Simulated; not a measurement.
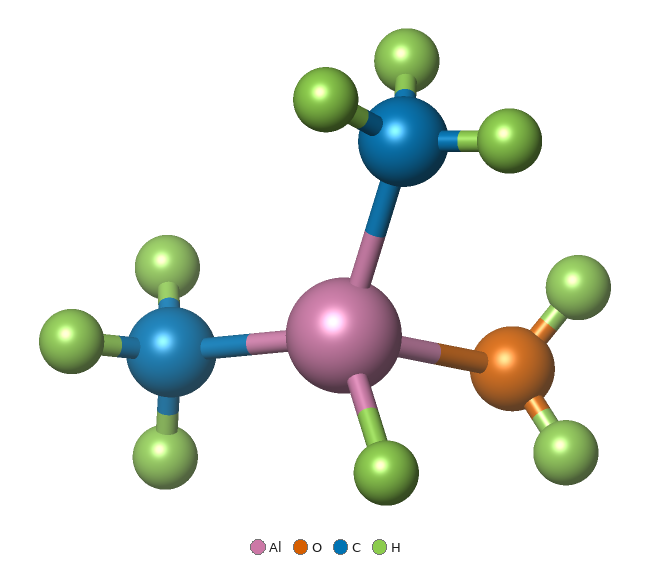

A ball-and-stick model of a molecule.

What does the picture show?

It has 13 atoms: 2 carbon, 9 hydrogen, 1 aluminium and 1 oxygen (C2H9AlO). This geometry has C1 symmetry. Coordination, clear cases only: 1 O trigonal pyramidal; 2 C tetrahedral.

More results for the same structure follow; atom numbers are the same in all pictures, views and colours differ. The computed structure is the end point of a PBE0-D4/def2-TZVP optimisation.

**Shape**

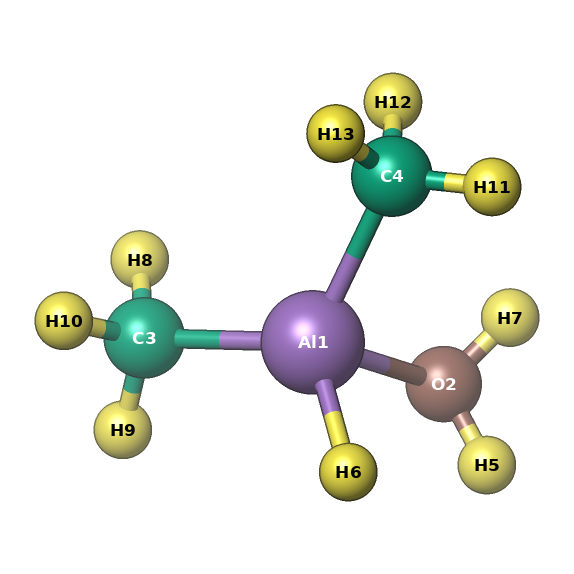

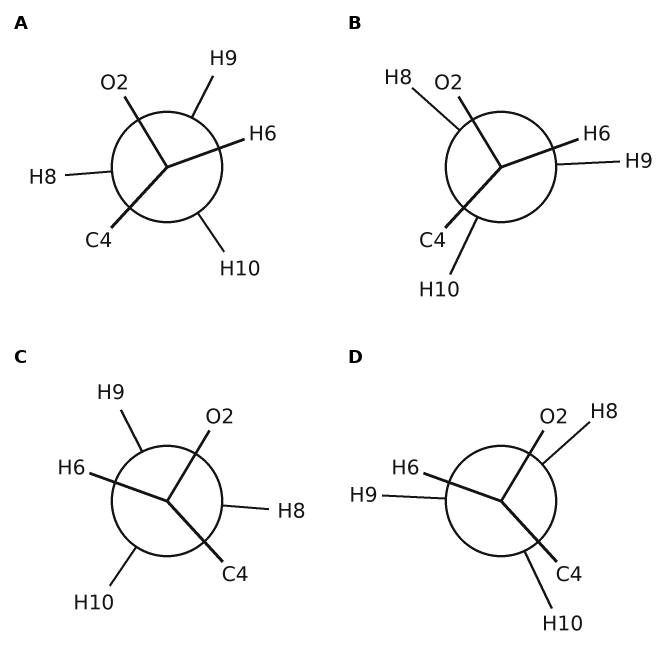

Depth is shown by fading: the farther an atom, the more it takes the colour of the background. Bonds that would overlap in a projection are set slightly apart.

Question: Which Newman projection shows the view along Al1–C3, with Al1 in front?

Answer: A. The torsion angle O2–Al1–C3–H8 is −63°, synclinal (gauche).

**Electronic properties**

Properties computed with RKS CAM-B3LYP-D4/def2-TZVPP.

Question: What is the dispersion correction?

Answer: −17.0 kJ/mol.

**Dipole moment**

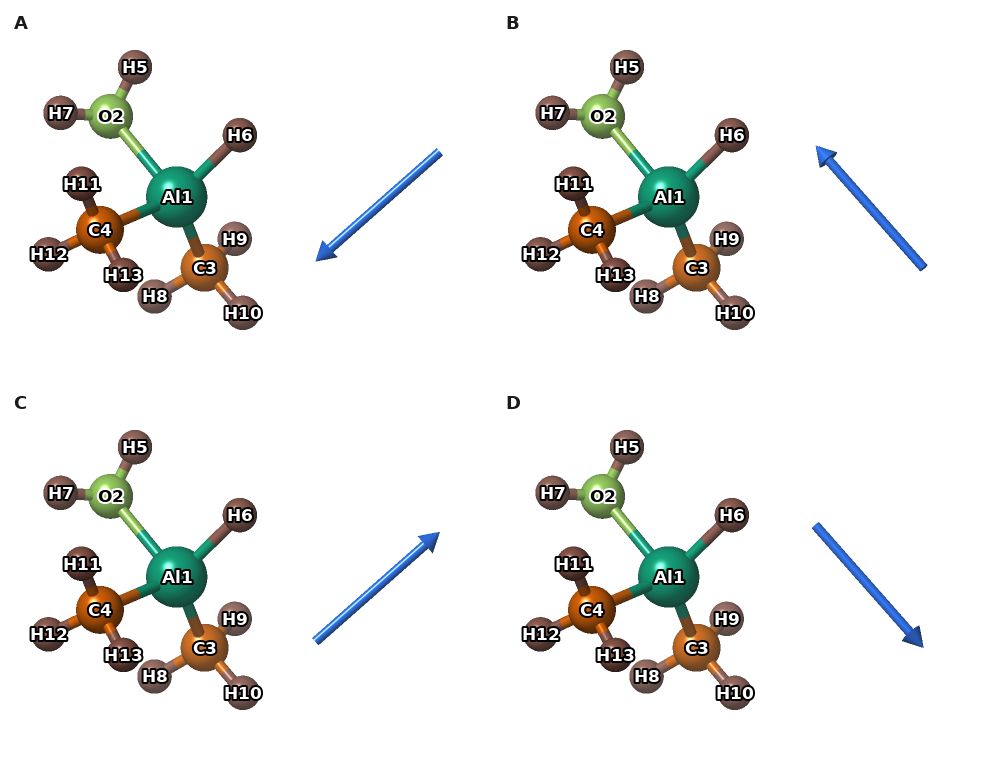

The same molecule four times, each with an arrow. Level of theory: RKS PBE0-D4/def2-TZVP.

Question: Which arrow points along the dipole moment, from the negative to the positive end?

Answer: B. The dipole moment is 4.07 D; it points from the side of H10 to the side of H7 (the outermost atoms at the two ends).

**Charges**

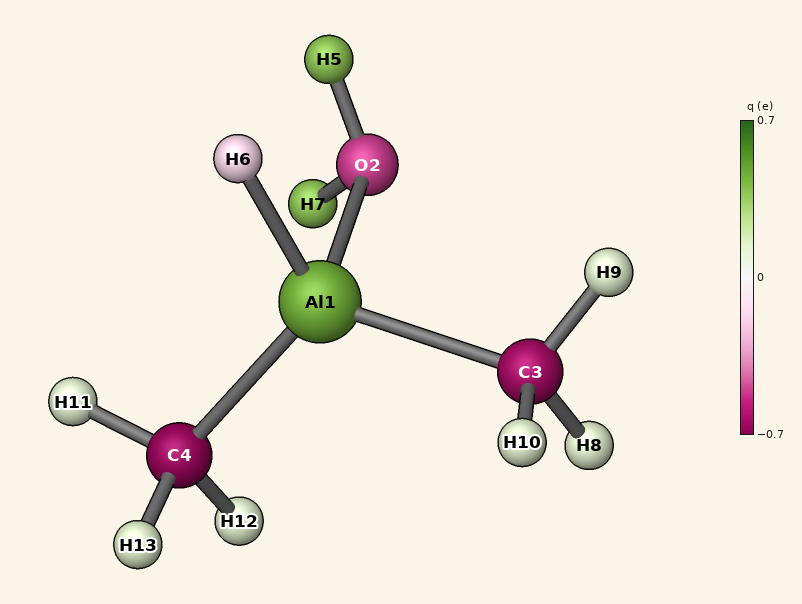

Atoms are coloured by their Mulliken charges. Method: RKS PBE0-D4/def2-TZVP.

Question: Which atom carries the highest charge (most positive or least negative)?

Answer: Al1 (0.44 e).

Question: And the lowest?

Answer: C4 (−0.66 e).

List the Mulliken charges.

```
atom  value (e)
 Al1       0.44
  O2      −0.50
  C3      −0.62
  C4      −0.66
  H5       0.37
  H6      −0.16
  H7       0.37
  H8       0.12
  H9       0.12
 H10       0.13
 H11       0.12
 H12       0.13
 H13       0.14
```

Mulliken values depend strongly on the basis set and can even reverse the polarity of a bond.

Wall-clock times with 13 atoms in the input: CAM-B3LYP-D4/def2-TZVPP, 2.6 s; PBE0-D4/def2-TZVP, 39 s. They ran on 4 threads of Arm Neoverse V1. Launch command: `dft run in.yaml --threads 4 --pin off --events-out ev --progress --plain --max-ram 9574MiB`. This isn't a like-for-like benchmark. The hosts were shared with other jobs. The program was a development build.
